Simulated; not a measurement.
# Molecular dynamics of rock-salt BaO, displaced supercell (64 atoms)

How do the atoms of rock-salt BaO, displaced supercell (64 atoms) move, and what local order do they keep?

Main program and level: unnamed code; Kohn-Sham DFT, PBE, PAW (set soft_2), plane waves.

### 1. Starting point

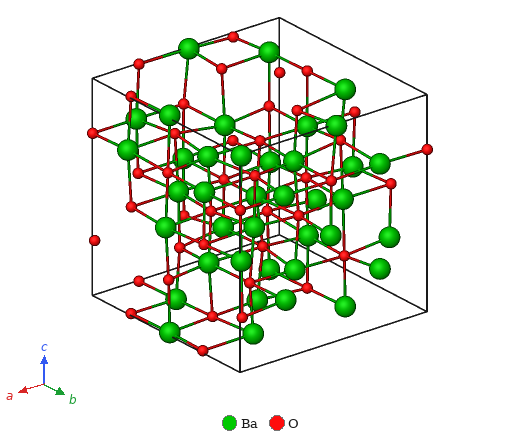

The starting structure, seen from a free direction (barium green, oxygen red). Bonds to atoms that aren't drawn are left out. Some periodic images of atoms are drawn too.

The cell holds 64 atoms: 32 Ba and 32 O. Cell: a = 11.078 Å, b = 11.078 Å, c = 11.078 Å, α = 90.0°, β = 90.0°, γ = 90.0°. It derives from BaO (rock-salt), repeated 2×2×2. Rock-salt BaO (a = 5.539 Å), 2 x 2 x 2 conventional cells; every coordinate displaced by a Gaussian of 0.09 Å.

What the set-up can't give: Only the Γ point is sampled, in a cell whose shortest periodic width is 11 Å. No spin–orbit coupling is included, so levels derived from the heavy atoms are approximate.

### 2. Single point at the start

A single point comes first, to see the forces before anything moves.

The input, input.yaml:

```yaml
crystal:
  lattice:
    - [11.078, 0.0, 0.0]
    - [0.0, 11.078, 0.0]
    - [0.0, 0.0, 11.078]
  atoms:
    - { symbol: Ba, position: [0.98544, 0.99107, 0.99005] }
    - { symbol: O, position: [0.25312, 0.00844, 0.98432] }
    - { symbol: Ba, position: [0.00451, 0.25347, 0.25191] }
    - { symbol: O, position: [0.2611, 0.24825, 0.26972] }
    [... 54 atom lines left out ...]
    - { symbol: Ba, position: [0.51041, 0.74519, 0.74537] }
    - { symbol: O, position: [0.73439, 0.76468, 0.74804] }
    - { symbol: Ba, position: [0.76691, 0.48804, 0.74706] }
    - { symbol: O, position: [0.49404, 0.49481, 0.74581] }
    - { symbol: Ba, position: [0.72896, 0.75366, 0.50585] }
    - { symbol: O, position: [0.49728, 0.76059, 0.49668] }
kpoints:
  mp_grid: { grid: [1, 1, 1] }
hamiltonian:
  xc: pbe
scf:
  occupations: { method: fermi_dirac, width: 0.025 }
output:
  forces: true
  stress: true
```

The run is started by

```sh
$ dft run input.yaml --threads 4 --pin off --max-ram 8192MiB --backend cpu --events-out ev --progress --plain --runs-dir out
```

Elapsed: 11 s, on 4 threads of Arm Neoverse V2, shared host; peak memory 1.5 GiB; 43 s of CPU time.

The run gave:

| Item | Value |
| --- | --- |
| free energy | -208617.7831 eV |
| free energy per atom | -3259.6529 eV/atom |
| SCF cycles | 9 |
| pressure | 3.224 GPa |
| r.m.s. force component | 0.5113 eV/Å |
| longest force | 1.851 eV/Å |
| Fermi energy | 9.756 eV |

The r.m.s. force component of 0.51 eV/Å and the pressure of 3.2 GPa set the starting point.

Length of the force by element:

```
element  coordination  atoms  mean length of the force (eV/Å)  spread   least  most
     Ba           all     32                            0.975   0.347   0.500  1.85
      O           all     32                            0.648   0.278  0.0905  1.24
```

### 3. Dynamics at 300 K

A Nosé–Hoover thermostat steers the temperature while disturbing the dynamics little. The time step is 1.0 fs.

input.yaml, as its differences from that of step 2:

```diff
@@ -16 +16,8 @@
   stress: true
+md:
+  timestep: 1.0
+  n_steps: 280
+  ensemble: nvt_nose_hoover
+  temperature: 300
+  initial_velocities: maxwell_boltzmann
+  seed: 8487
```

Wall time 25 min (4 threads); peak memory 1.6 GiB; 1.6 h of CPU time.

The program notes that the SCF threshold is loose for the stress and it switched symmetry off.

The trajectory, sampled:

```
time (fs)  T (K)  potential (meV/atom)  conserved (meV/atom)
      0.0    300                   0.0                  0.00
     19.0    388                 -11.4                 -0.01
     37.0    341                  -6.3                  0.00
     56.0    371                 -11.6                 -0.01
     75.0    396                 -17.4                 -0.01
     93.0    392                 -20.1                 -0.01
    112.0    367                 -20.5                 -0.01
    131.0    300                 -14.3                 -0.01
    149.0    336                 -20.2                 -0.01
    168.0    349                 -23.2                 -0.01
    187.0    306                 -19.0                 -0.01
    205.0    295                 -18.6                 -0.01
    224.0    324                 -23.4                 -0.01
    243.0    305                 -22.1                 -0.01
    261.0    323                 -25.5                 -0.01
    280.0    291                 -22.8                 -0.01
```

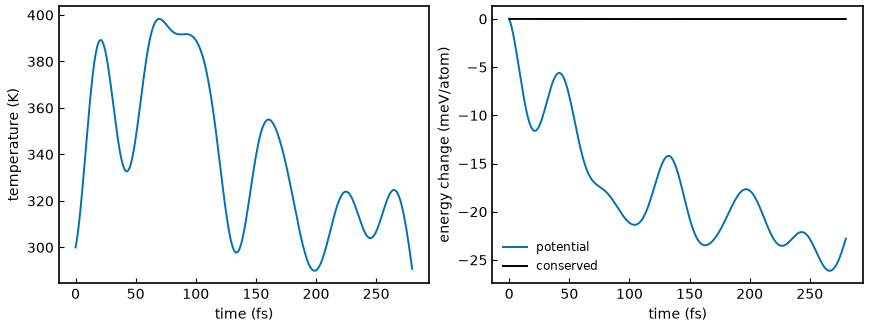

Temperature and energies against time.

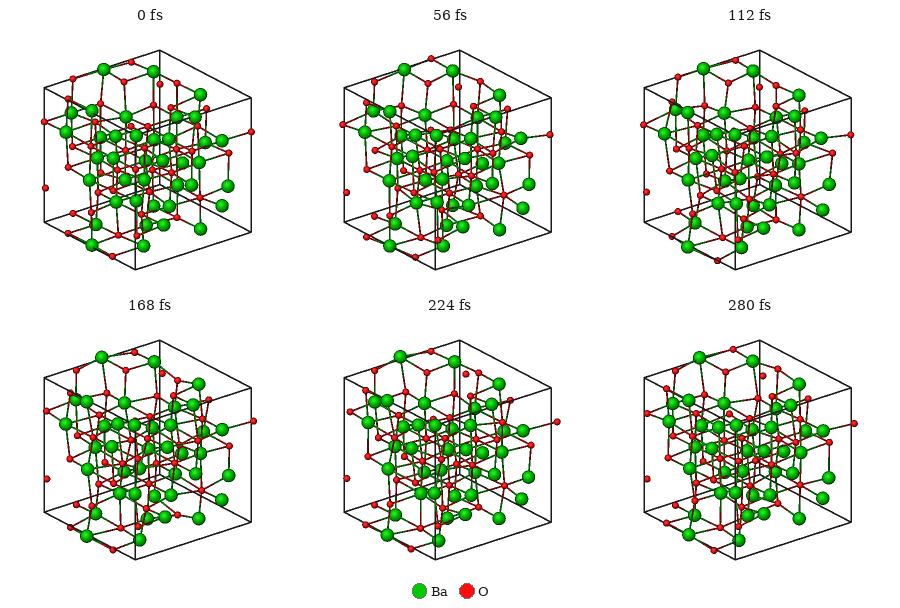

6 frames of the run. Bonds to atoms that aren't drawn are left out.

Mean square displacement from the first frame to the last: Ba 0.056 Å², O 0.074 Å².

Table of mean square displacement by time lag:

```
time lag (fs)  Ba (Å²)   O (Å²)
          1.0   6.9e-6   5.2e-5
          6.0   2.5e-4  0.00184
         18.0  0.00222   0.0156
         24.0  0.00392   0.0263
         35.0  0.00814   0.0487
         41.0   0.0110   0.0608
         47.0   0.0142   0.0719
         58.0   0.0207   0.0882
         64.0   0.0245   0.0946
         76.0   0.0325    0.103
         82.0   0.0366    0.105
         93.0   0.0439    0.107
         99.0   0.0477    0.108
        105.0   0.0513    0.109
        116.0   0.0573    0.109
        122.0   0.0601    0.109
        134.0   0.0646    0.105
        140.0   0.0663    0.101
```

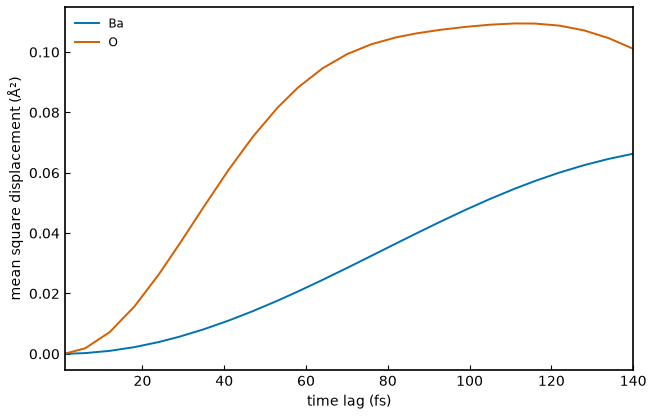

Mean square displacement against time lag.

Over the second half of 280 fs the temperature averages 318 K with swings of 18 K r.m.s. The conserved energy stays within 0.01 meV/atom. From first frame to last O has the largest mean square displacement, 0.074 Å² at the end; the farthest move is 0.49 Å. The run spans 0.28 ps, too short for its means to be equilibrium values.

### 4. Distances and neighbours late in the run

The g(r) is a mean over the second half; what follows it is taken at the last frame.

Bonds before and after, by the cutoffs listed below:

```
pair  bonds before  bonds after  mean before (Å)  mean after (Å)  spread before (Å)  spread after (Å)
Ba-O           192          192            2.776           2.779              0.137             0.160
```

Density 5.99 g/cm³, 21.24 Å³ an atom.

Mean of 14 frames. g(r), total and by pair (bins of 0.2 Å):

```
r (Å)  total  Ba-Ba  Ba-O   O-O
 2.30   0.03   0.00  0.06  0.00
 2.50   1.54   0.00  3.08  0.00
 2.70   2.50   0.00  5.00  0.00
 2.90   1.73   0.00  3.45  0.00
 3.10   0.77   0.00  1.55  0.00
 3.30   0.07   0.00  0.14  0.01
 3.50   0.10   0.00  0.00  0.40
 3.70   1.20   1.97  0.00  2.82
 3.90   3.69   8.50  0.00  6.25
 4.10   1.46   2.58  0.00  3.25
 4.30   0.28   0.17  0.21  0.50
 4.50   0.42   0.00  0.83  0.01
 4.70   0.99   0.00  1.98  0.00
 4.90   1.00   0.00  2.00  0.00
 5.10   0.38   0.03  0.75  0.01
 5.30   0.33   0.50  0.10  0.60
 5.50   0.84   1.75  0.02  1.56
 5.70   0.63   0.95  0.26  1.05
 5.90   0.88   0.07  1.69  0.08
 6.10   1.83   0.00  3.66  0.00
 6.30   1.72   0.01  3.39  0.09
 6.50   1.16   0.61  1.38  1.26
 6.70   2.05   4.30  0.20  3.49
 6.90   1.65   3.53  0.01  3.04
 7.10   0.31   0.36  0.00  0.90
 7.30   0.01   0.01  0.00  0.05
 7.50   0.09   0.12  0.00  0.22
 7.70   0.62   1.18  0.05  1.18
```

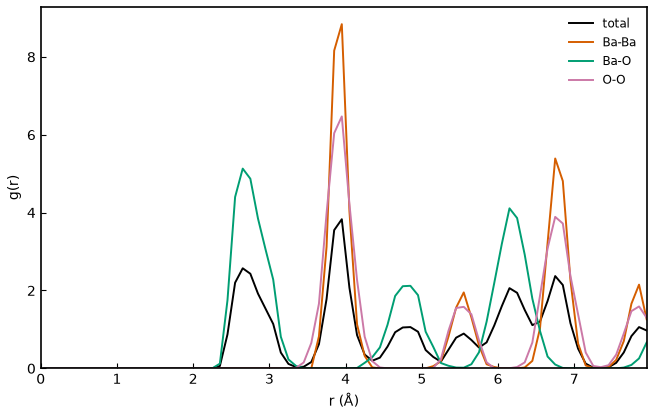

Pair distribution functions.

Bonds by pair of elements; cutoffs follow the first minimum of g(r), held within bounds set by covalent radii, and pairs that aren't listed don't count as bonded:

```
pair A-B  cutoff (Å)  bonds  mean length (Å)  spread (Å)  shortest (Å)  B about A  A about B
    Ba-O        3.62    192             2.78        0.16          2.45          6          6
```

How many atoms have how many bonded neighbours:

```
element  mean   6
     Ba     6  32
      O     6  32
```

Bond angles, per cent of each kind in bins of 5°:

```
angle (°)  Ba-O-Ba  O-Ba-O
    70–75      0.0     0.2
    75–80      1.5     0.8
    80–85     10.6    11.3
    85–90     29.4    29.6
    90–95     28.1    26.3
   95–100      8.8    10.4
  100–105      1.5     1.5
  105–110      0.2     0.0
  110–115      0.0     0.0
  115–120      0.0     0.0
  120–125      0.0     0.0
  125–130      0.0     0.0
  130–135      0.0     0.0
  135–140      0.0     0.0
  140–145      0.0     0.0
  145–150      0.0     0.0
  150–155      0.0     0.0
  155–160      0.0     0.0
  160–165      1.0     0.6
  165–170      4.8     5.0
  170–175      9.8     8.5
  175–180      4.4     5.8
```

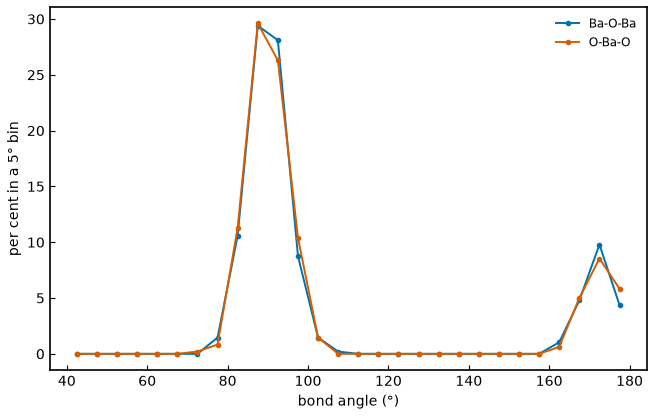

Distributions of the most common bond angles.

Bond angles (no mean is given where the spread exceeds 20°):

```
  angle  count  mean (°)  spread (°)
Ba-O-Ba    480         -           -
 O-Ba-O    480         -           -
```

For some of the pairs, g(r) has its first main peak near 3.92 Å (Ba-Ba), 2.73 Å (Ba-O) and 3.92 Å (O-O). Counting bonds as in the table, all Ba atoms have 6 and all O atoms have 6 bonded neighbours.

### 5. Single point at the last frame

The last frame is solved again with fuller output, to read the electronic structure of a thermally displaced geometry.

The input, input.yaml:

```yaml
crystal:
  lattice:
    - [11.078, 0.0, 0.0]
    - [0.0, 11.078, 0.0]
    - [0.0, 0.0, 11.078]
  atoms:
    - { symbol: Ba, position: [0.99532, 0.00404, 0.00135] }
    - { symbol: O, position: [0.23605, 0.00788, 0.00089] }
    - { symbol: Ba, position: [0.9907, 0.24881, 0.25909] }
    - { symbol: O, position: [0.23145, 0.24592, 0.25559] }
    [... 54 atom lines left out ...]
    - { symbol: Ba, position: [0.49241, 0.74985, 0.75464] }
    - { symbol: O, position: [0.74732, 0.75076, 0.74514] }
    - { symbol: Ba, position: [0.74931, 0.49859, 0.73804] }
    - { symbol: O, position: [0.48801, 0.5073, 0.73276] }
    - { symbol: Ba, position: [0.74382, 0.75275, 0.49956] }
    - { symbol: O, position: [0.50035, 0.76299, 0.48393] }
kpoints:
  mp_grid: { grid: [1, 1, 1] }
hamiltonian:
  xc: pbe
scf:
  occupations: { method: fermi_dirac, width: 0.025 }
output:
  forces: true
  stress: true
  populations: true
  dos:
    method: { smearing: { sigma: 0.15 } }
    de: 0.1
    projected: { site_lists: { Ba: [Ba], O: [O] } }
  eigenvalues: true
  write_density: true
  write_potential: true
  volumetric_format: npy
  elf: true
```

Elapsed: 16 s, on 4 threads; peak memory 1.5 GiB; 61 s of CPU time.

Read from the output:

- free energy: -208619.2426 eV
- free energy per atom: -3259.6757 eV/atom
- SCF cycles: 8
- pressure: 2.943 GPa
- r.m.s. force component: 0.3492 eV/Å
- longest force: 1.422 eV/Å
- Fermi energy: 9.773 eV
- gap (highest filled to lowest empty level): 1.957 eV
- spilling of the projection: 0.02373

Length of the force by element:

```
element  coordination  atoms  mean length of the force (eV/Å)  spread   least   most
     Ba           all     32                            0.648   0.297   0.244   1.42
      O           all     32                            0.430   0.196  0.0623  0.973
```

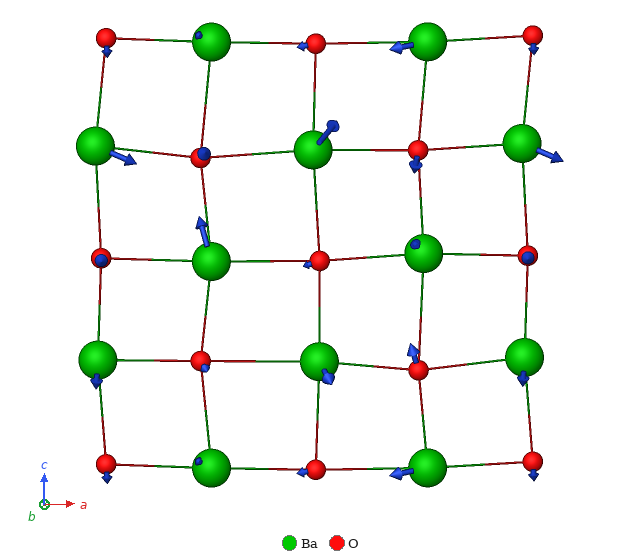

Forces as arrows; the longest in the cell is 1.42 eV/Å. Drawn is a slice 4 Å thick, seen along the normal of the ac plane.

States in the cell by windows of 1 eV, zero at the Fermi level; the larger projections on atomic orbitals stand beside the total:

```
from (eV)  to (eV)  total   O p   Ba p
      -14      -13    4.7   0.3    4.3
      -13      -12   65.7   2.7   61.8
      -12      -11  121.3   1.8  113.1
      -11      -10    0.3   0.0    0.3
      -10       -4    0.0   0.0    0.0
       -4       -3    9.4   7.1    0.1
       -3       -2   87.6  76.1    0.9
       -2       -1   91.2  82.3    4.0
       -1        0    3.9   3.5    0.2
        0        1    1.6   0.1    0.0
        1        2   12.4   0.3    0.0
        2        3   10.3   0.3    0.0
        3        4   59.9   3.2    0.3
```

Between -26 and -14 eV lie 64 more states.

The stored curve holds about 448 of the 512 electrons; the rest, give or take the few that broadening carries across the Fermi level, lie in deeper levels below its range.

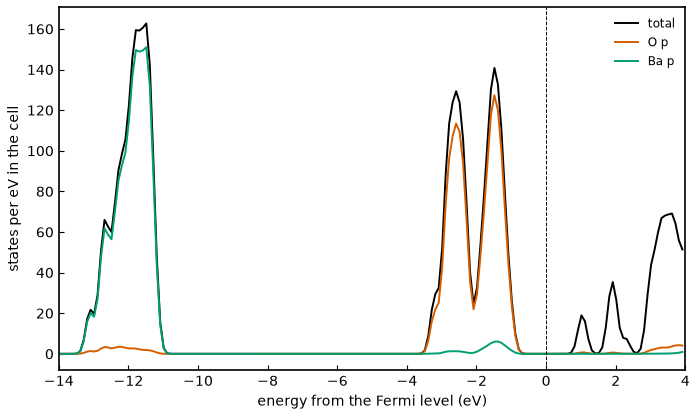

Total and projected density of states, with the broadening of the input.

The levels nearest the highest filled one (over half full), pooled over k-points and spins:

```
level less the highest filled one (eV)  occupation
                                -0.217           2
                                -0.182           2
                                -0.167           2
                                -0.119           2
                               -0.0634           2
                                     0           2
                                  1.96           0
                                  2.01           0
                                  2.09           0
                                  2.78           0
                                  2.81           0
                                  2.86           0
```

### 6. What came out

```
mean temperature, second half                                : 318.3 K
temperature swing, second half                               : 17.87 K
mean pressure, second half                                   : 3.523 GPa
slope of the conserved energy against time, by least squares : -0.0146 meV/atom/ps
free energy per atom                                         : -3259.6757 eV/atom
density                                                      : 5.993 g/cm³
pressure                                                     : 2.943 GPa
r.m.s. force component                                       : 0.3492 eV/Å
gap (highest filled to lowest empty level)             : 1.957 eV
wall time of the 3 DFT runs                                  : 25 min
```

In words: Over the second half of 280 fs the temperature averages 318 K with swings of 18 K r.m.s. The conserved energy stays within 0.01 meV/atom. The run spans 0.28 ps, too short for its means to be equilibrium values. Counting bonds as in the table, all Ba atoms have 6 and all O atoms have 6 bonded neighbours. The highest filled and lowest empty levels differ by 1.96 eV at Γ alone; the mesh holds the band edges only if they fold onto it, so the gap at this level can be narrower or closed.

Caveats: The pressure of 2.9 GPa is that of one thermal frame at a volume set beforehand, without the kinetic term.

[Logs are printed without paths, hosts, clocks, repeated set-up lines and the standing remarks that a program may print on its own settings, such as how far it seeks lower states.]

[Hosts, paths, dates, database ids (printed as entryN), source tags and the programs' standing remarks are cut or masked in the printed files.]
